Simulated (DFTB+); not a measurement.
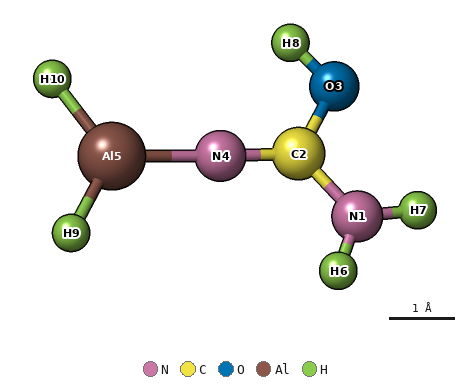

**Figure 1.** The structure as given in the input (ball-and-stick view, seen at a tilt; atoms are numbered from 1 in the order of the input). Sticks mark near contacts.

Run report: CH$_{5}$AlN$_{2}$O, energy and gradient calculation

- system: CH$_{5}$AlN$_{2}$O
- method: GFN1-xTB, R-SCC, dispersion built in (DFTB+ 25.1)

The geometry comes from this level: GFN2-xTB.

Input file (dftb_in.hsd)
```
# GFN1-XTB energy and gradient
Geometry = xyzFormat {
  <<< "input.xyz"
}

Hamiltonian = xTB {
  Method = "GFN1-xTB"
  Charge = 0
  MaxSCCIterations = 100
  Mixer = Anderson {}
}

Analysis = {
  PrintForces = Yes
}

Options = {
  WriteResultsTag = Yes
}

ParserOptions = {
  ParserVersion = 14
}
```

File input.xyz
```
10

N     -1.312850     1.134860     0.734400
C     -0.742990    -0.022770     0.333750
O     -1.556130    -1.081730     0.571680
N      0.401410    -0.126020    -0.189290
Al     1.978590    -0.318190    -0.916820
H     -0.826460     1.997660     0.579040
H     -2.244040     1.129730     1.109440
H     -1.105440    -1.886790     0.283550
H      2.900750     0.888950    -1.193620
H      2.507160    -1.715690    -1.312130
```

Run as:
```bash
dftb+ > output.log
```

What the program printed
```
|  DFTB+ development version (commit: a23bfb2)

Reading input file 'dftb_in.hsd'
Parser version: 14

--------------------------------------------------------------------------------

Processed input in HSD format written to 'dftb_pin.hsd'

Starting initialization...
--------------------------------------------------------------------------------
OpenMP threads:              1
Chosen random seed:          522998383
Current stacksize:           unlimited
Mode:                        Static calculation
Self consistent charges:     Yes
SCC-tolerance:                 0.100000E-04
Max. scc iterations:                    100
Shell resolved Hubbard:      Yes
Spin polarisation:           No
Nr. of up electrons:            14.000000
Nr. of down electrons:          14.000000
Periodic boundaries:         No
Electronic solver:           Relatively robust
Mixer:                       Anderson mixer
Mixing parameter:                  0.050000
Nr. of chrg. vectors to mix:              4
Max. SCC-cycles:                        100
tblite library version:      0.3.0
-> parametrization:          GFN1-xTB
-> repulsion:                Yes
-> dispersion:               Yes
-> halogen bonding:          Yes
-> electrostatics:           Yes
   -> isotropic:             Yes
   -> anisotropic:           No
   -> third-order:           Yes
Electronic temperature:              0.950045E-03 H      0.258520E-01 eV
Initial charges:             Set automatically (system chrg:   0.000E+00)
Included shells:             N:  s, p
                             C:  s, p
                             O:  s, p
                            Al:  s, p, d
                             H:  s, s2
Extra options:
                             Mulliken analysis
                             Force calculation
Force type                   original

--------------------------------------------------------------------------------

***  Geometry step: 0

 iSCC Total electronic   Diff electronic      SCC error
    1   -0.17064444E+02    0.00000000E+00    0.17819945E+01
    2   -0.17074431E+02   -0.17064444E+02    0.17528991E+01
    3   -0.17093092E+02   -0.99868511E-02    0.15134707E+01
    4   -0.17317935E+02   -0.18661049E-01    0.85814352E+00
    5   -0.16886549E+02   -0.22484280E+00    0.17741999E+01
    6   -0.17312164E+02    0.43138609E+00    0.54493536E+00
    7   -0.17344261E+02   -0.42561505E+00    0.11321509E+00
    8   -0.17347163E+02   -0.32097156E-01    0.94274732E-01
    9   -0.17349548E+02   -0.29022001E-02    0.33552009E-01
   10   -0.17349796E+02   -0.23846304E-02    0.17218148E-01
   11   -0.17349855E+02   -0.24783454E-03    0.13505985E-01
   12   -0.17349877E+02   -0.59167847E-04    0.11586612E-01
   13   -0.17349877E+02   -0.21550397E-04    0.12301273E-01
   14   -0.17349889E+02   -0.34656853E-06    0.10124076E-01
   15   -0.17349904E+02   -0.11934336E-04    0.10549055E-01
   16   -0.17349920E+02   -0.15497079E-04    0.73256523E-02
   17   -0.17349923E+02   -0.15875220E-04    0.55407441E-02
   18   -0.17349925E+02   -0.26598732E-05    0.35192498E-02
   19   -0.17349926E+02   -0.17949412E-05    0.35208517E-02
   20   -0.17349926E+02   -0.97987838E-06    0.31490375E-02
   21   -0.17349927E+02   -0.29776307E-06    0.16707922E-02
   22   -0.17349928E+02   -0.81418349E-06    0.15115786E-02
   23   -0.17349928E+02   -0.73144177E-06    0.14964712E-02
   24   -0.17349928E+02   -0.44554138E-06    0.12115575E-02
   25   -0.17349928E+02   -0.12092524E-06    0.11487616E-02
   26   -0.17349928E+02   -0.17980472E-07    0.81749088E-03
   27   -0.17349929E+02   -0.20479738E-06    0.74643164E-03
   28   -0.17349929E+02   -0.13711439E-06    0.59300846E-03
   29   -0.17349929E+02   -0.82795090E-07    0.47724565E-03
   30   -0.17349929E+02   -0.44142332E-07    0.38420782E-03
   31   -0.17349929E+02   -0.11825165E-07    0.38757044E-03
   32   -0.17349929E+02   -0.59555774E-08    0.27314411E-03
   33   -0.17349929E+02    0.73247008E-09    0.17545395E-03
   34   -0.17349929E+02   -0.62312289E-08    0.14174292E-03
   35   -0.17349929E+02   -0.12561593E-07    0.14083792E-03
   36   -0.17349929E+02   -0.22727704E-08    0.12336516E-03
   37   -0.17349929E+02   -0.63868910E-09    0.10245102E-03
   38   -0.17349929E+02   -0.19966961E-09    0.79276628E-04
   39   -0.17349929E+02   -0.16634232E-08    0.69309676E-04
   40   -0.17349929E+02   -0.22045938E-08    0.58846161E-04
   41   -0.17349929E+02   -0.79312912E-09    0.61290269E-04
   42   -0.17349929E+02   -0.33394087E-09    0.49335734E-04
   43   -0.17349929E+02   -0.14184209E-09    0.49521048E-04
   44   -0.17349929E+02   -0.35953462E-10    0.33633041E-04
   45   -0.17349929E+02   -0.44302340E-11    0.24483156E-04
   46   -0.17349929E+02   -0.82042817E-10    0.19670540E-04
   47   -0.17349929E+02   -0.73928419E-10    0.13102519E-04
   48   -0.17349929E+02   -0.32027714E-10    0.12571069E-04
   49   -0.17349929E+02    0.56417093E-11    0.10870207E-04
   50   -0.17349929E+02    0.66222583E-11    0.88218116E-05

Total Energy:                      -17.1956103415 H         -467.9164 eV
Extrapolated to 0K:                -17.1956103415 H         -467.9164 eV
Total Mermin free energy:          -17.1956103415 H         -467.9164 eV
Force related energy:              -17.1956103415 H         -467.9164 eV

--------------------------------------------------------------------------------
--------------------------------------------------------------------------------
SCC                                    +       0.04 ( 88.6%)       0.09 ( 93.5%)
--------------------------------------------------------------------------------
Missing                                +       0.01 ( 11.4%)       0.01 (  6.5%)
Total                                  =       0.05 (100.0%)       0.09 (100.0%)
--------------------------------------------------------------------------------
```

File detailed.out
```
Fermi distribution function

Calculation with static geometry

********************************************************************************
 iSCC Total electronic   Diff electronic      SCC error
   50   -0.17349929E+02    0.66222583E-11    0.88218116E-05
********************************************************************************

 Total charge:    -0.00000000

 Atomic gross charges (e)
 Atom           Charge
    1      -0.43384307
    2       0.54653867
    3      -0.53624496
    4      -0.58105751
    5       0.43607578
    6       0.22812621
    7       0.23474924
    8       0.35659415
    9      -0.12358211
   10      -0.12735641

Nr. of electrons (up):     28.00000000
Atom populations (up)
 Atom       Population
    1       5.43384307
    2       3.45346133
    3       6.53624496
    4       5.58105751
    5       2.56392422
    6       0.77187379
    7       0.76525076
    8       0.64340585
    9       1.12358211
   10       1.12735641

l-shell populations (up)
 Atom Sh.   l       Population
    1   1   0       1.40004200
    1   2   1       4.03380106
    2   1   0       0.93496311
    2   2   1       2.51849822
    3   1   0       1.69660045
    3   2   1       4.83964451
    4   1   0       1.45961876
    4   2   1       4.12143875
    5   1   0       1.18579698
    5   2   1       1.12800651
    5   3   2       0.25012073
    6   1   0       0.75084362
    6   2   0       0.02103017
    7   1   0       0.74841299
    7   2   0       0.01683777
    8   1   0       0.59676994
    8   2   0       0.04663591
    9   1   0       1.12215175
    9   2   0       0.00143036
   10   1   0       1.12579057
   10   2   0       0.00156584

Orbital populations (up)
 Atom Sh.   l   m       Population  Label
    1   1   0   0       1.40004200  s
    1   2   1  -1       1.12715464  p_y
    1   2   1   0       1.67013365  p_z
    1   2   1   1       1.23651277  p_x
    2   1   0   0       0.93496311  s
    2   2   1  -1       0.78272225  p_y
    2   2   1   0       0.89483940  p_z
    2   2   1   1       0.84093657  p_x
    3   1   0   0       1.69660045  s
    3   2   1  -1       1.31608058  p_y
    3   2   1   0       1.83853840  p_z
    3   2   1   1       1.68502553  p_x
    4   1   0   0       1.45961876  s
    4   2   1  -1       1.72498621  p_y
    4   2   1   0       1.26691373  p_z
    4   2   1   1       1.12953881  p_x
    5   1   0   0       1.18579698  s
    5   2   1  -1       0.58762101  p_y
    5   2   1   0       0.14702764  p_z
    5   2   1   1       0.39335787  p_x
    5   3   2  -2       0.02479157  d_xy
    5   3   2  -1       0.02619131  d_yz
    5   3   2   0       0.03221044  d_z2
    5   3   2   1       0.02957391  d_xz
    5   3   2   2       0.13735350  d_x2-y2
    6   1   0   0       0.75084362  s
    6   2   0   0       0.02103017  s2
    7   1   0   0       0.74841299  s
    7   2   0   0       0.01683777  s2
    8   1   0   0       0.59676994  s
    8   2   0   0       0.04663591  s2
    9   1   0   0       1.12215175  s
    9   2   0   0       0.00143036  s2
   10   1   0   0       1.12579057  s
   10   2   0   0       0.00156584  s2

Fermi level:                        -0.2870238729 H           -7.8103 eV
Band energy:                       -15.8694784506 H         -431.8305 eV
TS:                                  0.0000000000 H            0.0000 eV
Band free energy (E-TS):           -15.8694784506 H         -431.8305 eV
Extrapolated E(0K):                -15.8694784506 H         -431.8305 eV
Input / Output electrons (q):     28.0000000000     28.0000000000

Energy H0:                         -17.4389570523 H         -474.5382 eV
Energy SCC:                          0.0890283662 H            2.4226 eV
Total Electronic energy:           -17.3499286861 H         -472.1156 eV
Repulsive energy:                    0.1571736752 H            4.2769 eV
Halogen correction energy:           0.0000000000 H            0.0000 eV
Total energy:                      -17.1956103415 H         -467.9164 eV
Extrapolated to 0:                 -17.1956103415 H         -467.9164 eV
Total Mermin free energy:          -17.1956103415 H         -467.9164 eV
Force related energy:              -17.1956103415 H         -467.9164 eV

Non-constrained calculation

SCC converged

Total Forces
    1     -0.005476749041      0.007973765771      0.004225490483
    2      0.006528817037     -0.002496208579     -0.003276260895
    3     -0.006789216541     -0.002201024722      0.002727393471
    4     -0.007689632994      0.001630528393      0.003519564303
    5      0.019525514075     -0.003302316679     -0.009112192530
    6     -0.000516117615     -0.001425835493     -0.000242909957
    7      0.002090068127     -0.000658423199     -0.001288561271
    8      0.002054537806     -0.000868207557     -0.001068648816
    9     -0.005293442864      0.000418696262      0.002403363701
   10     -0.004433777989      0.000929025802      0.002112761511

Maximal derivative component:        0.195255E-01 au

Dipole moment:   -0.46003077    0.31442722    0.18734781 au
Dipole moment:   -1.16928167    0.79919433    0.47619068 Debye
```

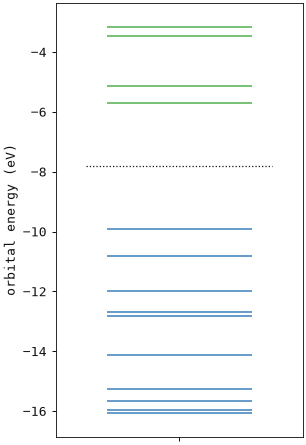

**Figure 2.** Orbital energies near the frontier; the dotted line parts filled from empty levels, and levels within 0.02 eV of each other stand side by side. Highest filled −9.91 eV, lowest empty −5.71 eV, 4.20 eV apart.

Summary

| quantity | value |
| --- | --- |
| outcome | converged |
| Mermin free energy | −17.195610 hartree |
| basis functions | 35 |
| largest force | 1.121 eV/Å |
| HOMO | −9.91 eV |
| LUMO | −5.71 eV |
| dipole moment | 1.49 D |
| hardware | 1 thread of AMD EPYC (Zen 3), 192 GiB of memory available, shared host |
| peak memory | 0.071 GiB |

Settings chosen away from the usual ones: mixer.

Time and hardware: the DFTB+ run behind this (10 atoms in its input) needed 0.14 s of wall time on one thread of AMD EPYC 7R13 (Zen 3). The machine was shared with other jobs.
